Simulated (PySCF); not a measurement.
**Run report: AlH2Cl2 (charge −1), NMR shielding calculation**

System: AlH2Cl2, charge −1, SMILES [Cl][AlH2-][Cl].
Method: GIAO PBE0/pcSseg-1 NMR shielding, non-relativistic, gas phase (PySCF 2.14.0).

The geometry comes from this level: PBE0-D3(BJ)/ma-def2-SVP. Figures and captions count atoms from 1; the log counts them from 0 in places.

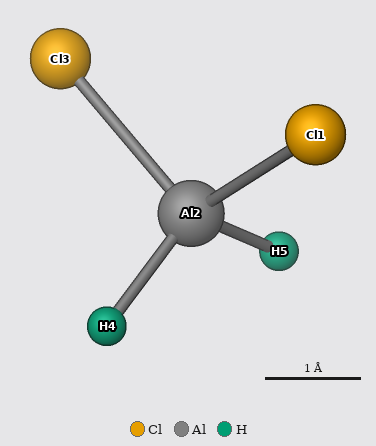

**Figure 1.** The structure (ball-and-stick view, seen at a tilt; atoms are numbered from 1 in the order of the input). Sticks mark near contacts.

**Results in brief**

- outcome: converged
- total energy: −1163.775864 hartree
- HOMO: −2.99 eV
- LUMO: 5.22 eV
- isotropic shielding, Cl: 984.6 to 985.1 ppm
- isotropic shielding, Al: 437.0 ppm
- isotropic shielding, H: 27.1 ppm
- hardware: 1 CPU thread, shared host
- wall time: 3.1 s
- peak memory: 0.39 GiB

**Input file**
```
{"job": {"kind": "nmr", "xc": "PBE0", "basis": "pcSseg-1", "pop": false}, "charge": -1, "multiplicity": 1}
Cl    -1.765093    -0.938673     0.312148
Al     0.052747     0.109383    -0.442494
Cl     1.817149    -0.874767     0.490236
H      0.005698     1.638457     0.064634
H      0.141614    -0.106395    -2.038323
```

The first line tells a small driver script what to run in PySCF; the rest is the geometry in Å.

Launch command:
```bash
OMP_NUM_THREADS=1 python <driver script> task.json out
```

**The program's output**
```
coarse grid: 6112 points
cycle   1  E = -1163.7227261556  dE = -2.208e-01  |g| = 3.492e-01  |ddm| = 1.850e+00
cycle   2  E = -1163.7348585480  dE = -1.213e-02  |g| = 3.405e-01  |ddm| = 8.877e-01
cycle   3  E = -1163.7608851473  dE = -2.603e-02  |g| = 2.266e-02  |ddm| = 3.874e-01
cycle   4  E = -1163.7610046945  dE = -1.195e-04  |g| = 9.370e-03  |ddm| = 3.702e-02
cycle   5  E = -1163.7610309535  dE = -2.626e-05  |g| = 1.575e-03  |ddm| = 1.199e-02
cycle   6  E = -1163.7610316122  dE = -6.587e-07  |g| = 2.379e-04  |ddm| = 1.802e-03
final grid: 46128 points
cycle   7  E = -1163.7758628661  dE = -1.375e-05  |g| = 3.549e-03  |ddm| = 7.506e-03
cycle   8  E = -1163.7758632398  dE = -3.737e-07  |g| = 2.173e-03  |ddm| = 4.204e-03
cycle   9  E = -1163.7758639127  dE = -6.729e-07  |g| = 3.192e-04  |ddm| = 2.338e-03
cycle  10  E = -1163.7758639390  dE = -2.634e-08  |g| = 4.864e-05  |ddm| = 3.980e-04
cycle  11  E = -1163.7758639395  dE = -5.302e-10  |g| = 7.888e-06  |ddm| = 5.528e-05
```

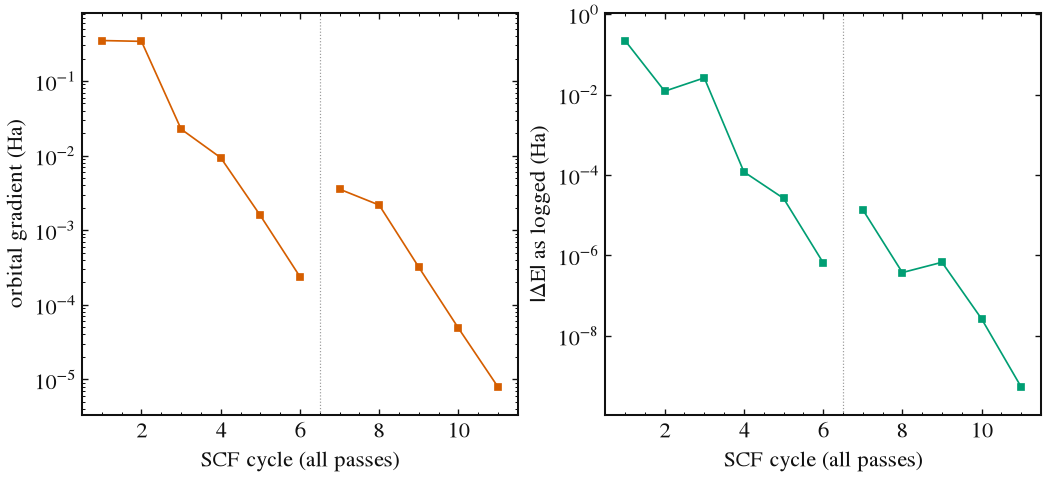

**Figure 2.** Convergence of the self-consistent field: orbital gradient and size of the energy change against the SCF cycle. The dotted line marks the change from a coarse to the final integration grid. The first 6 cycles use a coarse grid, the final grid takes over at cycle 7, and the field converges after 11 cycles in all.

```
converged SCF energy = -1163.7758639395

GIAO shielding tensors (ppm)
atom      isotropic    diamagn.    paramagn.     s11        s22        s33       span
  0 Cl     985.115    1149.258    -164.143    879.250   1014.807   1061.287    182.037
  1 Al     437.009     791.775    -354.766    430.740    431.476    448.812     18.072
  2 Cl     984.586    1149.246    -164.661    878.450   1014.683   1060.624    182.174
  3 H       27.076      28.476      -1.401     23.562     25.481     32.184      8.622
  4 H       27.069      28.260      -1.191     23.560     25.474     32.173      8.613
```

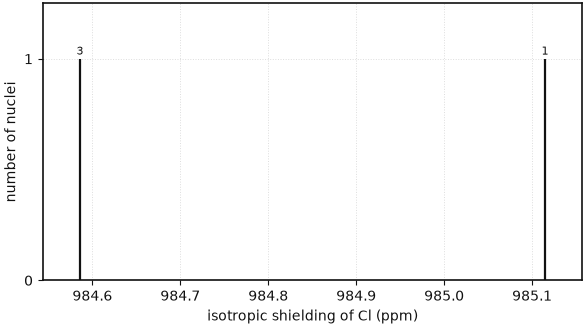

**Figure 3.** Isotropic shieldings of the chlorine nuclei in this fixed geometry, labelled by atom number; shielding grows to the right, so chemical shift grows to the left. The least shielded is Cl3 (984.6 ppm), the most shielded Cl1 (985.1 ppm).

Hardware: one thread of Intel Xeon Platinum 8259CL. The machine was shared with other jobs.
